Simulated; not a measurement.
# Layer-resolved density of states of 1T-PbClBr monolayer

The density of states of 1T-PbClBr monolayer, projected onto the atoms of each layer (PBE-D3(BJ), 18 × 18 k-points in the plane). Symbols along the top name the layers, the dashed line is the valence edge. The brightest or darkest 1 % of values share one colour.

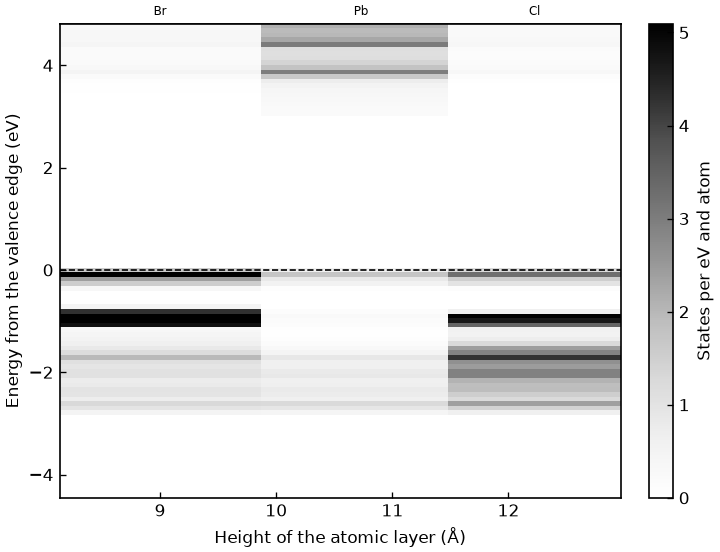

On this mesh of k-points the gap is 2.98 eV, and no layer has states in it. In the top 1 eV of the valence band the Br layer at 9.0 Å has the most states per atom (3.01 per eV), in the lowest 1 eV of the conduction band the Pb layer at 10.7 Å (0.79). Only some of the empty bands were computed, so the map stops below the last of them and may lack states near its top. Spin–orbit coupling is left out. Whether such a sheet can be made isn't tested here.

Run time: 39 s on 2 threads of Arm Neoverse N1, shared host (SCF, bands and DOS, PBE-D3(BJ), PbBrCl, 3 atoms, k-mesh 18×18×1, cutoff 420 eV).
